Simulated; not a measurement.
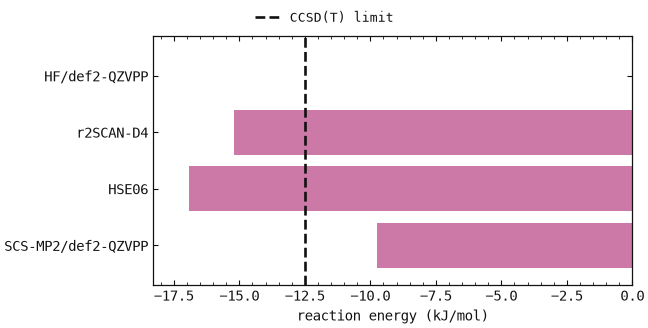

Electronic reaction energy of CH₆FNSi (N[SiH2]CF) + H₂S (S) → CH₅FSSi (FC[SiH2]S) + NH₃ (N) (SMILES in brackets) at several levels (functionals in def2-TZVPP unless a basis is named), isolated molecules at PBE0-D4 triple-zeta geometries, minima by their frequencies, no zero-point or thermal terms. The line is frozen-core CCSD(T) at the basis limit (MP2 extrapolated from triple and quadruple zeta, plus CCSD(T) less MP2 in a smaller set). No dispersion term is added to HSE06. The distance of SCS-MP2/def2-QZVPP to the limit includes basis error.

What range do the values span, the line included?

From −16.9 kJ/mol (HSE06) to 0.0 kJ/mol (HF/def2-QZVPP).

What do zero-point energy and temperature add?

Zero-point change 7.9 kJ/mol; at 298.15 K and 1 bar the CCSD(T) limit plus thermal terms gives an enthalpy of reaction of −4.6 and a free energy of −2.6 kJ/mol (harmonic PBE0-D4 modes, ideal gas).

Note: one conformer of each flexible molecule.
